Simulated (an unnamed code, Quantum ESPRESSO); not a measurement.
# Evanescent states of ZrO2, fluorite type, lattice constant set to 5.143 Å, part 2 of 3

How good a tunnel barrier is ZrO2, fluorite type, lattice constant set to 5.143 Å?

Quantum ESPRESSO 7.5; plane-wave DFT, LDA, GBRV ultrasoft pseudopotentials; cross-check by the unnamed code with PAW datasets.

So far. Step 2 (Ground state): The run needed 16 iterations to bring the estimated error under 1e-09 Ry.

## 3. Complex bands with pwcond.x

Level of this step: complex band structure by pwcond; plane-wave DFT, LDA, GBRV ultrasoft pseudopotentials (Quantum ESPRESSO).

ikind = 0 solves one period of the crystal for all kz, real and complex, at each energy and k across. ewind and epsproj trim the two-dimensional plane-wave basis; nz1 sets the subslabs.

Contents of cbs.in:

```
&inputcond
  outdir = './out'
  prefixl = 'scf'
  band_file = 'cbs'
  ikind = 0
  ewind = 4.0
  epsproj = 1e-05
  nz1 = 7
  energy0 = 7.44
  denergy = -0.24
/
4
  0.00000000 0.00000000 1.00000000
  0.50000000 0.00000000 1.00000000
  0.50000000 0.50000000 1.00000000
  0.25000000 0.00000000 1.00000000
40
```

Started as:

```console
OMP_NUM_THREADS=1 mpirun -n 2 pwcond.x -in cbs.in > cbs.out
```

Output:

```text
[banner, memory and clock lines left out]
Program PWCOND v.7.5 starts

          URL

     ./out/scf.save/

     IMPORTANT: XC functional enforced from input :
     Exchange-correlation= PZ
                           (   1   1   0   0   0   0   0)
     Any further DFT definition will be discarded
     Please, verify this is what you really want

     Check: negative core charge=   -0.000004

     negative rho (up, down):  1.324E-01 0.000E+00
     Reading collected, re-writing distributed wavefunctions

===== INPUT FILE containing the left lead =====

     GEOMETRY:

     lattice parameter (alat)  =       6.8723  a.u.
     the volume                =     459.0037 (a.u.)^3
     the cross section         =      47.2281 (a.u.)^2
     l of the unit cell        =       1.4142 (alat)
     number of atoms/cell      =            6
     number of atomic types    =            2

     crystal axes: (cart. coord. in units of alat)
               a(1) = (  1.0000  0.0000  0.0000 )
               a(2) = (  0.0000  1.0000  0.0000 )
               a(3) = (  0.0000  0.0000  1.4142 )

   Cartesian axes

     site n.     atom                  positions (alat units)
          1        Zr     tau(  1)=(  0.0000  0.0000  1.4142  )
          2        O      tau(  2)=(  0.5000  0.0000  0.3536  )
          3        O      tau(  3)=(  0.0000  0.5000  0.3536  )
          4        Zr     tau(  4)=(  0.5000  0.5000  0.7071  )
          5        O      tau(  5)=(  0.5000  0.0000  1.0607  )
          6        O      tau(  6)=(  0.0000  0.5000  1.0607  )

     nr1s                      =           27
     nr2s                      =           27
     nr3s                      =           40
     nr1sx                     =           27
     nr2sx                     =           27
     nr3sx                     =           40
     nr1                       =           32
     nr2                       =           32
     nr3                       =           45
     nr1x                      =           32
     nr2x                      =           32
     nr3x                      =           45

 _______________________________
  Radii of nonlocal spheres:

     type       ibeta     ang. mom.          radius (alat units)
       Zr         1         0                    0.3247
       Zr         2         0                    0.3247
       Zr         3         1                    0.3247
       Zr         4         1                    0.3247
       Zr         5         2                    0.3247
       Zr         6         2                    0.3247
       O          1         0                    0.1823
       O          2         0                    0.1823
       O          3         1                    0.1823
       O          4         1                    0.1823
       O          5         2                    0.1823
----- General information -----

----- Complex band structure calculation -----

     nrx                       =           27
     nry                       =           27
     nz1                       =            7

     energy0               =         7.4E+00
     denergy               =        -2.4E-01
     nenergy               =         40
     ecut2d                =         4.0E+01
     ewind                 =         4.0E+00
     epsproj               =         1.0E-05

     number of k_|| points=    4
                       cryst. coord.
        k(    1) = (   0.0000000   0.0000000), wk =   0.2500000
        k(    2) = (   0.5000000   0.0000000), wk =   0.2500000
        k(    3) = (   0.5000000   0.5000000), wk =   0.2500000
        k(    4) = (   0.2500000   0.0000000), wk =   0.2500000
----- Information about left lead -----

     nocros                   =           18
     noins                    =           70
     norb                     =          106
     norbf                    =          106
     nrz                      =           40

      iorb      type   ibeta   ang. mom.   m       position (alat)
        1        1       1        0        1   taunew(   1)=(  0.0000  0.0000  0.0000)
        2        1       2        0        1   taunew(   2)=(  0.0000  0.0000  0.0000)
        3        1       3        1        1   taunew(   3)=(  0.0000  0.0000  0.0000)
        4        1       3        1        2   taunew(   4)=(  0.0000  0.0000  0.0000)
        5        1       3        1        3   taunew(   5)=(  0.0000  0.0000  0.0000)
        6        1       4        1        1   taunew(   6)=(  0.0000  0.0000  0.0000)
        7        1       4        1        2   taunew(   7)=(  0.0000  0.0000  0.0000)
        8        1       4        1        3   taunew(   8)=(  0.0000  0.0000  0.0000)
        9        1       5        2        1   taunew(   9)=(  0.0000  0.0000  0.0000)
       10        1       5        2        2   taunew(  10)=(  0.0000  0.0000  0.0000)
       11        1       5        2        3   taunew(  11)=(  0.0000  0.0000  0.0000)
       12        1       5        2        4   taunew(  12)=(  0.0000  0.0000  0.0000)
       13        1       5        2        5   taunew(  13)=(  0.0000  0.0000  0.0000)
       14        1       6        2        1   taunew(  14)=(  0.0000  0.0000  0.0000)
       15        1       6        2        2   taunew(  15)=(  0.0000  0.0000  0.0000)
       16        1       6        2        3   taunew(  16)=(  0.0000  0.0000  0.0000)
       17        1       6        2        4   taunew(  17)=(  0.0000  0.0000  0.0000)
       18        1       6        2        5   taunew(  18)=(  0.0000  0.0000  0.0000)
       19        2       1        0        1   taunew(  19)=(  0.5000  0.0000  0.3536)
       20        2       2        0        1   taunew(  20)=(  0.5000  0.0000  0.3536)
       21        2       3        1        1   taunew(  21)=(  0.5000  0.0000  0.3536)
       22        2       3        1        2   taunew(  22)=(  0.5000  0.0000  0.3536)
       23        2       3        1        3   taunew(  23)=(  0.5000  0.0000  0.3536)
       24        2       4        1        1   taunew(  24)=(  0.5000  0.0000  0.3536)
       25        2       4        1        2   taunew(  25)=(  0.5000  0.0000  0.3536)
       26        2       4        1        3   taunew(  26)=(  0.5000  0.0000  0.3536)
       27        2       5        2        1   taunew(  27)=(  0.5000  0.0000  0.3536)
       28        2       5        2        2   taunew(  28)=(  0.5000  0.0000  0.3536)
       29        2       5        2        3   taunew(  29)=(  0.5000  0.0000  0.3536)
       30        2       5        2        4   taunew(  30)=(  0.5000  0.0000  0.3536)
       31        2       5        2        5   taunew(  31)=(  0.5000  0.0000  0.3536)
[...]
40        2       5        2        1   taunew(  40)=(  0.0000  0.5000  0.3536)
       41        2       5        2        2   taunew(  41)=(  0.0000  0.5000  0.3536)
       42        2       5        2        3   taunew(  42)=(  0.0000  0.5000  0.3536)
       43        2       5        2        4   taunew(  43)=(  0.0000  0.5000  0.3536)
       44        2       5        2        5   taunew(  44)=(  0.0000  0.5000  0.3536)
       45        1       1        0        1   taunew(  45)=(  0.5000  0.5000  0.7071)
       46        1       2        0        1   taunew(  46)=(  0.5000  0.5000  0.7071)
       47        1       3        1        1   taunew(  47)=(  0.5000  0.5000  0.7071)
       48        1       3        1        2   taunew(  48)=(  0.5000  0.5000  0.7071)
       49        1       3        1        3   taunew(  49)=(  0.5000  0.5000  0.7071)
       50        1       4        1        1   taunew(  50)=(  0.5000  0.5000  0.7071)
       51        1       4        1        2   taunew(  51)=(  0.5000  0.5000  0.7071)
       52        1       4        1        3   taunew(  52)=(  0.5000  0.5000  0.7071)
       53        1       5        2        1   taunew(  53)=(  0.5000  0.5000  0.7071)
       54        1       5        2        2   taunew(  54)=(  0.5000  0.5000  0.7071)
       55        1       5        2        3   taunew(  55)=(  0.5000  0.5000  0.7071)
       56        1       5        2        4   taunew(  56)=(  0.5000  0.5000  0.7071)
       57        1       5        2        5   taunew(  57)=(  0.5000  0.5000  0.7071)
       58        1       6        2        1   taunew(  58)=(  0.5000  0.5000  0.7071)
       59        1       6        2        2   taunew(  59)=(  0.5000  0.5000  0.7071)
       60        1       6        2        3   taunew(  60)=(  0.5000  0.5000  0.7071)
       61        1       6        2        4   taunew(  61)=(  0.5000  0.5000  0.7071)
       62        1       6        2        5   taunew(  62)=(  0.5000  0.5000  0.7071)
       63        2       1        0        1   taunew(  63)=(  0.5000  0.0000  1.0607)
       64        2       2        0        1   taunew(  64)=(  0.5000  0.0000  1.0607)
       65        2       3        1        1   taunew(  65)=(  0.5000  0.0000  1.0607)
       66        2       3        1        2   taunew(  66)=(  0.5000  0.0000  1.0607)
       67        2       3        1        3   taunew(  67)=(  0.5000  0.0000  1.0607)
       68        2       4        1        1   taunew(  68)=(  0.5000  0.0000  1.0607)
       69        2       4        1        2   taunew(  69)=(  0.5000  0.0000  1.0607)
       70        2       4        1        3   taunew(  70)=(  0.5000  0.0000  1.0607)
       71        2       5        2        1   taunew(  71)=(  0.5000  0.0000  1.0607)
       72        2       5        2        2   taunew(  72)=(  0.5000  0.0000  1.0607)
       73        2       5        2        3   taunew(  73)=(  0.5000  0.0000  1.0607)
       74        2       5        2        4   taunew(  74)=(  0.5000  0.0000  1.0607)
       75        2       5        2        5   taunew(  75)=(  0.5000  0.0000  1.0607)
       76        2       1        0        1   taunew(  76)=(  0.0000  0.5000  1.0607)
       77        2       2        0        1   taunew(  77)=(  0.0000  0.5000  1.0607)
       78        2       3        1        1   taunew(  78)=(  0.0000  0.5000  1.0607)
       79        2       3        1        2   taunew(  79)=(  0.0000  0.5000  1.0607)
       80        2       3        1        3   taunew(  80)=(  0.0000  0.5000  1.0607)
       81        2       4        1        1   taunew(  81)=(  0.0000  0.5000  1.0607)
       82        2       4        1        2   taunew(  82)=(  0.0000  0.5000  1.0607)
       83        2       4        1        3   taunew(  83)=(  0.0000  0.5000  1.0607)
       84        2       5        2        1   taunew(  84)=(  0.0000  0.5000  1.0607)
       85        2       5        2        2   taunew(  85)=(  0.0000  0.5000  1.0607)
       86        2       5        2        3   taunew(  86)=(  0.0000  0.5000  1.0607)
       87        2       5        2        4   taunew(  87)=(  0.0000  0.5000  1.0607)
       88        2       5        2        5   taunew(  88)=(  0.0000  0.5000  1.0607)
       89        1       1        0        1   taunew(  89)=(  0.0000  0.0000  1.4142)
       90        1       2        0        1   taunew(  90)=(  0.0000  0.0000  1.4142)
       91        1       3        1        1   taunew(  91)=(  0.0000  0.0000  1.4142)
       92        1       3        1        2   taunew(  92)=(  0.0000  0.0000  1.4142)
       93        1       3        1        3   taunew(  93)=(  0.0000  0.0000  1.4142)
       94        1       4        1        1   taunew(  94)=(  0.0000  0.0000  1.4142)
       95        1       4        1        2   taunew(  95)=(  0.0000  0.0000  1.4142)
       96        1       4        1        3   taunew(  96)=(  0.0000  0.0000  1.4142)
       97        1       5        2        1   taunew(  97)=(  0.0000  0.0000  1.4142)
       98        1       5        2        2   taunew(  98)=(  0.0000  0.0000  1.4142)
       99        1       5        2        3   taunew(  99)=(  0.0000  0.0000  1.4142)
      100        1       5        2        4   taunew( 100)=(  0.0000  0.0000  1.4142)
      101        1       5        2        5   taunew( 101)=(  0.0000  0.0000  1.4142)
      102        1       6        2        1   taunew( 102)=(  0.0000  0.0000  1.4142)
      103        1       6        2        2   taunew( 103)=(  0.0000  0.0000  1.4142)
      104        1       6        2        3   taunew( 104)=(  0.0000  0.0000  1.4142)
      105        1       6        2        4   taunew( 105)=(  0.0000  0.0000  1.4142)
      106        1       6        2        5   taunew( 106)=(  0.0000  0.0000  1.4142)
 ngper, shell number =          145          23
 ngper, n2d =          145         124
---  E-Ef =    7.4400000  k =    0.0000000   0.0000000
---  ie =          1  ik =          1
 Nchannels of the left tip =            4
 Right moving states:
   k1(2pi/a)   k2(2pi/a)   E-Ef (eV)
   0.3691267   0.0000000   7.4400000
   0.4212963   0.0000000   7.4400000
   0.4271376   0.0000000   7.4400000
   0.4271376   0.0000000   7.4400000
 Left moving states:
   k1(2pi/a)   k2(2pi/a)   E-Ef (eV)
  -0.3691269   0.0000000   7.4400000
  -0.4212964   0.0000000   7.4400000
  -0.4271376   0.0000000   7.4400000
  -0.4271376   0.0000000   7.4400000

---  E-Ef =    7.2000000  k =    0.0000000   0.0000000
---  ie =          2  ik =          1
 Nchannels of the left tip =            4
 Right moving states:
   k1(2pi/a)   k2(2pi/a)   E-Ef (eV)
   0.3003589   0.0000000   7.2000000
   0.3003589   0.0000000   7.2000000
   0.3234271   0.0000000   7.2000000
   0.3776691   0.0000000   7.2000000
 Left moving states:
   k1(2pi/a)   k2(2pi/a)   E-Ef (eV)
  -0.3003588   0.0000000   7.2000000
  -0.3003588   0.0000000   7.2000000
  -0.3234272   0.0000000   7.2000000
  -0.3776692   0.0000000   7.2000000
[... further energies and points left out ...]
---  E-Ef =   -1.6800000  k =    0.2500000   0.0000000
---  ie =         39  ik =          4
 Nchannels of the left tip =            3
 Right moving states:
   k1(2pi/a)   k2(2pi/a)   E-Ef (eV)
   0.2073249   0.0000000  -1.6800000
  -0.2651240  -0.0000000  -1.6800000
  -0.3398255  -0.0000000  -1.6800000
 Left moving states:
   k1(2pi/a)   k2(2pi/a)   E-Ef (eV)
  -0.2073249   0.0000000  -1.6800000
   0.2651238  -0.0000000  -1.6800000
   0.3398254   0.0000000  -1.6800000

---  E-Ef =   -1.9200000  k =    0.2500000   0.0000000
---  ie =         40  ik =          4
 Nchannels of the left tip =            3
 Right moving states:
   k1(2pi/a)   k2(2pi/a)   E-Ef (eV)
   0.1283793   0.0000000  -1.9200000
  -0.3155900  -0.0000000  -1.9200000
  -0.3787894  -0.0000000  -1.9200000
 Left moving states:
   k1(2pi/a)   k2(2pi/a)   E-Ef (eV)
  -0.1283793   0.0000000  -1.9200000
   0.3155899  -0.0000000  -1.9200000
   0.3787894   0.0000000  -1.9200000

Note: The following floating-point exceptions are signalling: IEEE_UNDERFLOW_FLAG IEEE_DENORMAL
Note: The following floating-point exceptions are signalling: IEEE_UNDERFLOW_FLAG IEEE_DENORMAL
```

This step gave:

| Property | Result |
| --- | --- |
| peak of the smallest κ at the zone centre | 0.262 Å⁻¹ |
| energy of the peak at the zone centre | 1.68 eV |
| peak of the smallest κ at (1/2, 0) | 0.466 Å⁻¹ |
| peak of the smallest κ at (1/2, 1/2) | 0.524 Å⁻¹ |
| peak of the smallest κ at (1/4, 0) | 0.321 Å⁻¹ |

K across = (0, 0) in the cell's reciprocal vectors; values within 0.0025 1/Å of each other count once, columns are sorted by size at each energy, a dash where no further value was kept. Table of Im kz of the slowest decaying states by energy, zero at the highest filled level of the SCF mesh:

| energy (eV) | decay 1 (Å⁻¹) | decay 2 (Å⁻¹) | decay 3 (Å⁻¹) |
| --- | --- | --- | --- |
| -0.96 | 0.585 | 0.95 | 1.08 |
| 0.00 | 0.015 | 0.169 | 0.464 |
| 0.96 | 0.24 | 0.247 | 0.621 |
| 1.92 | 0.259 | 0.302 | 0.659 |
| 2.88 | 0.171 | 0.321 | 0.389 |
| 4.08 | 0.182 | 0.292 | 0.454 |
| 5.04 | 0.204 | 0.33 | 0.406 |
| 6.00 | 0.131 | 0.47 | 0.586 |
| 6.96 | 0.361 | 0.479 | 0.676 |

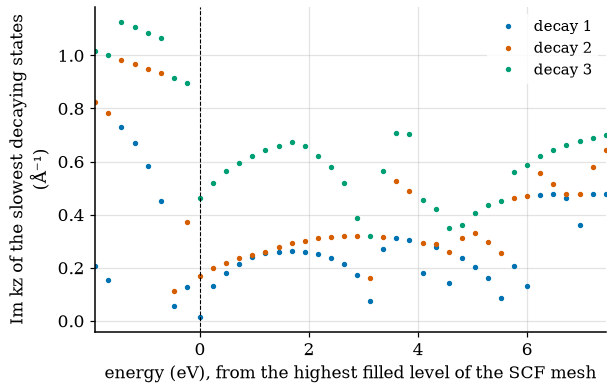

Im kz of the slowest decaying states, plotted against energy.

K across = (0, 0) in the cell's reciprocal vectors. The Re kz of states that move upwards by energy, zero at the highest filled level of the SCF mesh:

| energy (eV) | channel 1 (Å⁻¹) | channel 2 (Å⁻¹) | channel 3 (Å⁻¹) | channel 4 (Å⁻¹) |
| --- | --- | --- | --- | --- |
| -0.96 | -0.289 | -0.169 | 0.340 | 0.340 |
| 0.00 | - | - | - | - |
| 0.96 | - | - | - | - |
| 1.92 | - | - | - | - |
| 2.88 | - | - | - | - |
| 4.08 | -0.429 | - | - | - |
| 5.04 | - | - | - | - |
| 6.00 | 0.193 | - | - | - |
| 6.96 | 0.337 | 0.410 | - | - |

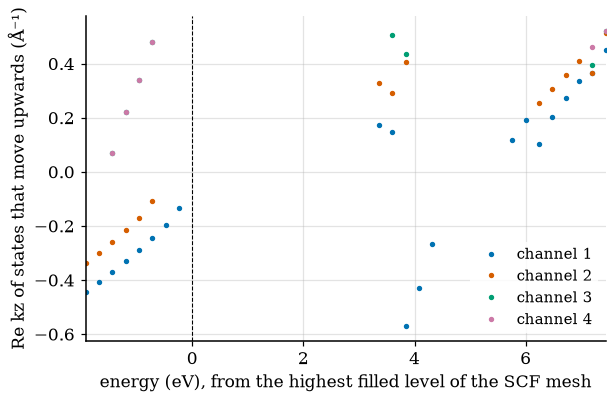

Re kz of states that move upwards, plotted against energy.

K across = (1/2, 0) in the cell's reciprocal vectors; values within 0.0025 1/Å of each other count once, columns are sorted by size at each energy, a dash where no further value was kept. Table of Im kz of the slowest decaying states by energy, zero at the highest filled level of the SCF mesh:

| energy (eV) | decay 1 (Å⁻¹) | decay 2 (Å⁻¹) | decay 3 (Å⁻¹) |
| --- | --- | --- | --- |
| -1.92 | 0.112 | 0.132 | 1.17 |
| -1.44 | 0.185 | 0.384 | 1.13 |
| -0.72 | 0.36 | 0.54 | 1.07 |
| -0.24 | 0.252 | 0.413 | 0.598 |
| 0.00 | 0.315 | 0.431 | 0.619 |
| 0.24 | 0.362 | 0.445 | 0.634 |
| 0.72 | 0.43 | 0.462 | 0.652 |
| 1.44 | 0.463 | 0.497 | 0.652 |
| 1.92 | 0.448 | 0.522 | 0.639 |
| 2.40 | 0.419 | 0.52 | 0.629 |
| 3.12 | 0.33 | 0.415 | 0.646 |
| 3.60 | 0.055 | 0.195 | 0.545 |
| 4.08 | 0.411 | 0.698 | 1.47 |
| 4.80 | 0.259 | 0.415 | 0.745 |
| 5.28 | 0.355 | 0.367 | 0.773 |
| 5.76 | 0.206 | 0.425 | 0.797 |
| 6.24 | 0.327 | 0.457 | 0.815 |
| 6.96 | 0.365 | 0.458 | 0.831 |
| 7.44 | 0.357 | 0.408 | 0.832 |

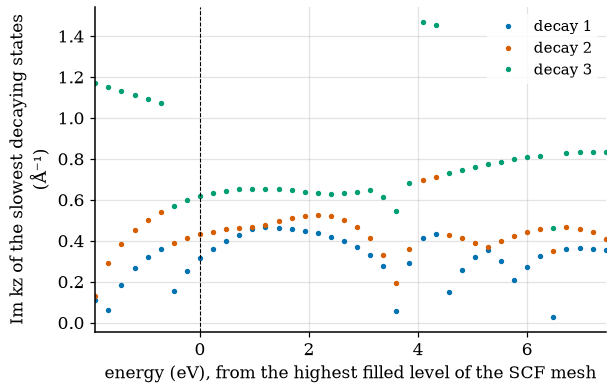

Im kz of the slowest decaying states against energy.

K across = (1/2, 1/2) in the cell's reciprocal vectors; values within 0.0025 1/Å of each other count once, columns are sorted by size at each energy, a dash where no further value was kept. Im kz of the slowest decaying states against energy, zero at the highest filled level of the SCF mesh:

| energy (eV) | decay 1 (Å⁻¹) | decay 2 (Å⁻¹) | decay 3 (Å⁻¹) |
| --- | --- | --- | --- |
| -0.96 | 0.388 | 0.403 | 0.479 |
| 0.00 | 0.518 | 0.602 | 1.31 |
| 0.96 | 0.522 | 0.637 | 0.64 |
| 1.92 | 0.486 | 0.761 | 0.806 |
| 2.88 | 0.374 | 0.81 | 0.867 |
| 4.08 | 0.624 | 0.812 | 0.916 |
| 5.04 | 0.507 | 0.766 | 0.77 |
| 6.00 | 0.626 | 0.669 | 0.935 |
| 6.96 | 0.268 | 0.274 | 0.669 |

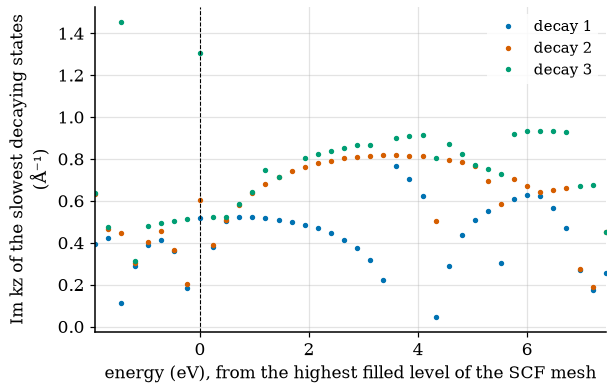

Im kz of the slowest decaying states, plotted against energy.

K across = (1/4, 0) in the cell's reciprocal vectors; values within 0.0025 1/Å of each other count once, columns are sorted by size at each energy, a dash where no further value was kept. The Im kz of the slowest decaying states by energy, zero at the highest filled level of the SCF mesh:

| energy (eV) | decay 1 (Å⁻¹) | decay 2 (Å⁻¹) | decay 3 (Å⁻¹) |
| --- | --- | --- | --- |
| -0.96 | 0.21 | 0.429 | 0.723 |
| 0.00 | 0.171 | 0.189 | 0.441 |
| 0.96 | 0.291 | 0.305 | 0.508 |
| 1.92 | 0.321 | 0.355 | 0.513 |
| 2.88 | 0.278 | 0.35 | 0.455 |
| 4.08 | 0.086 | 0.44 | 0.512 |
| 5.04 | 0.302 | 0.382 | 0.427 |
| 6.00 | 0.275 | 0.284 | 0.397 |
| 6.96 | 0.097 | 0.301 | 0.409 |

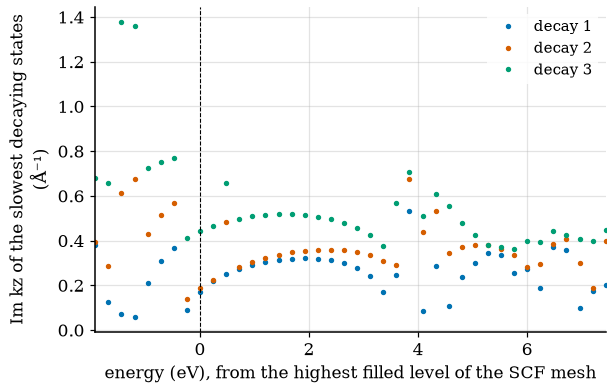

Im kz of the slowest decaying states, plotted against energy.

(Part 2 of 3 ends here.)

[Logs are printed without paths, hosts, clocks, repeated set-up lines and the standing remarks that a program may print on its own settings, such as how far it seeks lower states.]

[Hosts, paths, dates, database ids (printed as entryN), source tags and the programs' standing remarks are cut or masked in the printed files.]

[Maps of the electrostatic potential energy from the unnamed code leave out the sawtooth potential of an applied field or a dipole correction, so their vacuum need not be flat; planar profiles and work functions include it.]
